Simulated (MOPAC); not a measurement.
**Single-point calculation of CH7GeNOS**

System: CH7GeNOS.
Method: PM6-D3H4X, closed shell, dispersion D3H4X, COSMO solvent (MOPAC 23.2.5).

A bond length was changed on purpose from its optimised value.

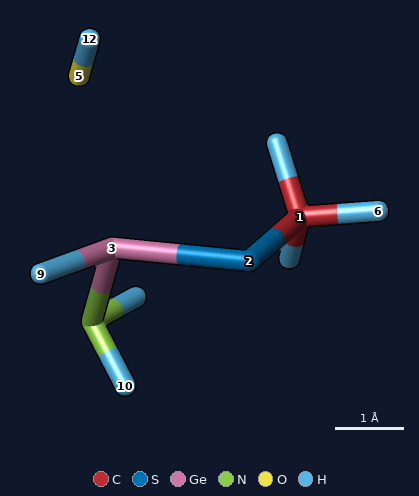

**Figure 1.** The structure as given in the input (stick view, seen at a tilt; atoms are numbered from 1 in the order of the input). Sticks mark near contacts.

## Results in brief

```tsv
quantity	value
outcome	converged
heat of formation	−3.04 kcal/mol
basis functions	32
HOMO	−9.96 eV
LUMO	−1.84 eV
dipole moment	8.27 D
hardware	1 thread of Arm Neoverse N1, 60 GiB of memory available, shared host
peak memory	0.12 GiB
```

## Notes

MOPAC's energies along a path are heats of formation.

## Input (run.mop)
```
PM6-D3H4X 1SCF C.I.=(3,1) RSOLV=3.0 EPS=80 MECI NSPA=12 THREADS=1 AUX(PRECISION=6)
CH7GeNOS, PM6-D3H4X

C     0.000000  0    0.000000  0    0.000000  0   0   0   0
S     1.785219  1    0.000000  0    0.000000  0   1   0   0
Ge    2.196093  1   92.519120  1    0.000000  0   2   1   0
N     1.869352  1  113.364810  1   64.540690  1   3   2   1
O     2.697000  1  107.546730  1  123.032930  1   3   4   2
H     1.176593  1  108.375720  1  176.181660  1   1   2   3
H     1.084378  1  107.818380  1 -123.729920  1   1   6   2
H     1.154194  1  110.412850  1  113.336630  1   1   7   6
H     1.527004  1  106.085160  1 -156.719530  1   3   4   7
H     1.101192  1  104.900770  1  -82.295240  1   4   3   9
H     1.084384  1   99.925180  1  110.634820  1   4  10   3
H     0.962438  1  106.233760  1   65.981690  1   5   3   9
```

Launched with:
```bash
mopac run.mop
```

## What the program printed
```
MOPAC v23.2.5
PM6-D3H4X CALCULATION RESULTS

 *  PM6-D3H4   - CORRECT DISPERSION AND HYDROGEN BOND TERMS USING THE D3H4 METHOD
 *  C.I.=(N,M) - 1 DOUBLY FILLED LEVELS USED IN A C.I. INVOLVING 3 M.O.'S
 *  EPS=80     - USE COSMO IMPLICIT SOLVATION MODEL
 *  RSOLV=  3.000
 *  NSPA=   12
 *  1SCF       - DO 1 SCF AND THEN STOP
 *  THREADS=1  - MULTI-THREADING NOT USED
 *  AUX        - OUTPUT AUXILIARY INFORMATION
 *  MECI       - M.E.C.I. WORKING TO BE PRINTED
PM6-D3H4X 1SCF C.I.=(3,1) RSOLV=3.0 EPS=80 MECI NSPA=12 THREADS=1 AUX(PRECISION=6)
 CH7GeNOS, PM6-D3H4X

  ATOM    CHEMICAL      BOND LENGTH      BOND ANGLE     TWIST ANGLE
 NUMBER    SYMBOL       (ANGSTROMS)      (DEGREES)       (DEGREES)
   (I)                     NA:I           NB:NA:I       NC:NB:NA:I       NA    NB    NC
     1       C          0.00000000       0.0000000       0.0000000        0     0     0
     2       S          1.78521900  *    0.0000000       0.0000000        1     0     0
     3      Ge          2.19609300  *   92.5191200  *    0.0000000        2     1     0
     4       N          1.86935200  *  113.3648100  *   64.5406900  *     3     2     1
     5       O          2.69700000  *  107.5467300  *  123.0329300  *     3     4     2
     6       H          1.17659300  *  108.3757200  *  176.1816600  *     1     2     3
     7       H          1.08437800  *  107.8183800  * -123.7299200  *     1     6     2
     8       H          1.15419400  *  110.4128500  *  113.3366300  *     1     7     6
     9       H          1.52700400  *  106.0851600  * -156.7195300  *     3     4     7
    10       H          1.10119200  *  104.9007700  *  -82.2952400  *     4     3     9
    11       H          1.08438400  *   99.9251800  *  110.6348200  *     4    10     3
    12       H          0.96243800  *  106.2337600  *   65.9816900  *     5     3     9

          CARTESIAN COORDINATES

    NO.       ATOM           X           Y           Z

     1         C          0.0000      0.0000      0.0000
     2         S          1.7852      0.0000      0.0000
     3        Ge          1.8817      2.1940      0.0000
     4         N          1.1774      2.9670      1.5494
     5         O          0.5388      3.2184     -2.1026
     6         H         -0.3709     -1.1141     -0.0744
     7         H         -0.4394      0.4373      0.8897
     8         H         -0.4231      0.5048     -0.9478
     9         H          3.3242      2.6851     -0.0998
    10         H          1.5177      2.3166      2.3703
    11         H          0.1166      2.7422      1.5603
    12         H          0.9184      2.8120     -2.8881

           Empirical Formula: C H7 N O S Ge  =    12 atoms

      MOLECULAR POINT GROUP   :   C1

      RHF CALCULATION, NO. OF DOUBLY OCCUPIED LEVELS = 16

 -------------------------------------------------------------------------------
 PM6-D3H4X 1SCF C.I.=(3,1) RSOLV=3.0 EPS=80 MECI NSPA=12 THREADS=1 AUX(PRECISION=6)
 CH7GeNOS, PM6-D3H4X

     1SCF WAS SPECIFIED, SO BFGS WAS NOT USED
     SCF FIELD WAS ACHIEVED

                              PM6-D3H4X CALCULATION

          FINAL HEAT OF FORMATION =         -3.04315 KCAL/MOL =     -12.73254 KJ/MOL
          VAN DER WAALS AREA      =        188.90 SQUARE ANGSTROMS

          DIELECTRIC ENERGY       =         -1.82993 EV
          COSMO AREA              =        188.90 SQUARE ANGSTROMS
          COSMO VOLUME            =        183.27 CUBIC ANGSTROMS

          IONIZATION POTENTIAL    =          9.960792 EV          STATE:   1 SINGLET A
          HOMO LUMO ENERGIES (EV) =         -9.961 -1.840
          NO. OF FILLED LEVELS    =         16
          MOLECULAR WEIGHT        =        153.7224         POINT GROUP:  C1

          MOLECULAR DIMENSIONS (Angstroms)

            Atom       Atom       Distance
            H    12    H    10     5.31559
            H     9    H     6     5.29973
            H    11    S     2     3.30287

          SCF CALCULATIONS        =          2

          WALL-CLOCK TIME         =      0.031 SECONDS
          COMPUTATION TIME        =      0.027 SECONDS

  ATOM    CHEMICAL      BOND LENGTH      BOND ANGLE     TWIST ANGLE
 NUMBER    SYMBOL       (ANGSTROMS)      (DEGREES)       (DEGREES)
   (I)                     NA:I           NB:NA:I       NC:NB:NA:I       NA    NB    NC
     1       C          0.00000000       0.0000000       0.0000000        0     0     0
     2       S          1.78521900  *    0.0000000       0.0000000        1     0     0
     3      Ge          2.19609300  *   92.5191200  *    0.0000000        2     1     0
     4       N          1.86935200  *  113.3648100  *   64.5406900  *     3     2     1
     5       O          2.69700000  *  107.5467300  *  123.0329300  *     3     4     2
     6       H          1.17659300  *  108.3757200  *  176.1816600  *     1     2     3
     7       H          1.08437800  *  107.8183800  * -123.7299200  *     1     6     2
     8       H          1.15419400  *  110.4128500  *  113.3366300  *     1     7     6
     9       H          1.52700400  *  106.0851600  * -156.7195300  *     3     4     7
    10       H          1.10119200  *  104.9007700  *  -82.2952400  *     4     3     9
    11       H          1.08438400  *   99.9251800  *  110.6348200  *     4    10     3
    12       H          0.96243800  *  106.2337600  *   65.9816900  *     5     3     9

                             CARTESIAN COORDINATES

   1    C        0.000000000     0.000000000     0.000000000
   2    S        1.785219000     0.000000000     0.000000000
   3   Ge        1.881743380     2.193970717     0.000000000
   4    N        1.177357291     2.967032890     1.549416669
   5    O        0.538818215     3.218359538    -2.102614692
   6    H       -0.370917304    -1.114119535    -0.074357941
   7    H       -0.439413110     0.437339952     0.889677206
   8    H       -0.423081108     0.504841988    -0.947787283
   9    H        3.324155282     2.685129828    -0.099758947
  10    H        1.517664246     2.316636343     2.370269474
  11    H        0.116599733     2.742168054     1.560273424
  12    H        0.918385434     2.811970515    -2.888148646

           Empirical Formula: C H7 N O S Ge  =    12 atoms

      MOLECULAR POINT GROUP   :   C1

                  EIGENVALUES
 -30.77539 -29.26726 -25.35850 -22.99093 -17.81281 -15.76329 -14.83571 -14.54359
 -14.23658 -13.52372 -12.64367 -11.63946 -10.87303 -10.43013 -10.20546  -9.96079
  -1.83975  -0.44314  -0.19262   0.70967   1.40553   1.49340   1.62547   1.74199
   2.48054   2.75047   4.77060   4.87550   5.17098   5.66916   5.95630   6.59102

              NET ATOMIC CHARGES AND DIPOLE CONTRIBUTIONS

  ATOM NO.   TYPE          CHARGE      No. of ELECS.   s-Pop       p-Pop       d-Pop
    1          C          -0.523274        4.5233     1.11582     3.40745
    2          S          -0.406334        6.4063     1.93411     4.33863     0.13359
    3         Ge           1.197400        2.8026     1.20252     1.60008
    4          N          -0.754963        5.7550     1.70394     4.05102
    5          O          -1.096238        7.0962     1.87637     5.21987
    6          H           0.218842        0.7812     0.78116
    7          H           0.194567        0.8054     0.80543
    8          H           0.210201        0.7898     0.78980
    9          H           0.090029        0.9100     0.90997
   10          H           0.293146        0.7069     0.70685
   11          H           0.265967        0.7340     0.73403
   12          H           0.310656        0.6893     0.68934
 DIPOLE           X         Y         Z       TOTAL
 POINT-CHG.     4.098    -3.218     6.227     8.119
 HYBRID        -1.248    -1.967    -0.452     2.373
 SUM            2.850    -5.184     5.775     8.268

          ATOMIC ORBITAL ELECTRON POPULATIONS

     Atom    s        px        py        pz      x^2-y^2     xz        z^2       yz        xy
    1  C   1.11582   0.94762   1.24332   1.21651
    2  S   1.93411   1.05908   1.35876   1.92080   0.06366   0.01521   0.02700   0.01545   0.01227
    3 Ge   1.20252   0.65362   0.51176   0.43470
    4  N   1.70394   1.28272   1.52164   1.24667
    5  O   1.87637   1.84303   1.84485   1.53200
    6  H   0.78116
    7  H   0.80543
    8  H   0.78980
    9  H   0.90997
   10  H   0.70685
   11  H   0.73403
   12  H   0.68934

          MULTI-ELECTRON CONFIGURATION INTERACTION CALCULATION

          COMPONENT OF SPIN  =  0.0

           NO OF CONFIGURATIONS CONSIDERED = 9

 CONFIGURATIONS CONSIDERED IN C.I.
 M.O. NUMBER :        16  17  18
          ENERGY

              1        1   0   0
          0.0000       1   0   0

              2        1   0   0
          3.2204       0   1   0

              3        1   0   0
          3.8228       0   0   1

              4        0   1   0
          3.2204       1   0   0

              5        0   1   0
          9.2478       0   1   0

              6        0   1   0
          8.5358       0   0   1

              7        0   0   1
          3.8228       1   0   0

              8        0   0   1
          8.5358       0   1   0

              9        0   0   1
          9.1570       0   0   1

  STATE       ENERGY (EV)        Q.N.  SPIN   SYMMETRY              POLARIZATION
         ABSOLUTE     RELATIVE                                X           Y           Z

    1+   -0.007378    0.000000     1+  SINGLET     A
    2     2.700722    2.708100     1   TRIPLET     A
    3     2.965062    2.972440     2   SINGLET     A         0.0041      0.0221      0.0521
    4     3.547306    3.554684     2   TRIPLET     A
    5     3.962698    3.970076     3   SINGLET     A         0.0114      0.1699      0.0885
    6     7.287183    7.294561     4   SINGLET     A         0.0000      0.0001      0.0000
    7     7.416498    7.423876     3   TRIPLET     A
    8     8.275560    8.282938     5   SINGLET     A         0.0000      0.0001      0.0002
    9     9.014479    9.021857     6   SINGLET     A         0.0001      0.0015      0.0011
           The "+" symbol indicates the root used.

 *                    *
 * JOB ENDED NORMALLY *
 *                    *

 TOTAL JOB TIME:             0.04 SECONDS

 == MOPAC DONE ==
```

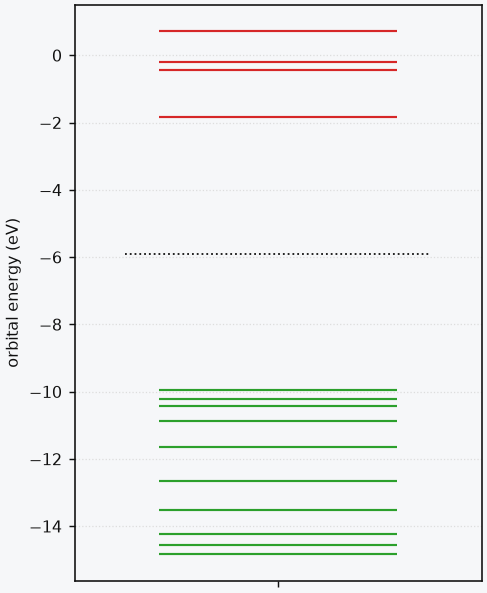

**Figure 2.** Orbital energies near the frontier; the dotted line parts filled from empty levels, and levels within 0.02 eV of each other stand side by side. Highest filled −9.96 eV, lowest empty −1.84 eV, 8.12 eV apart.
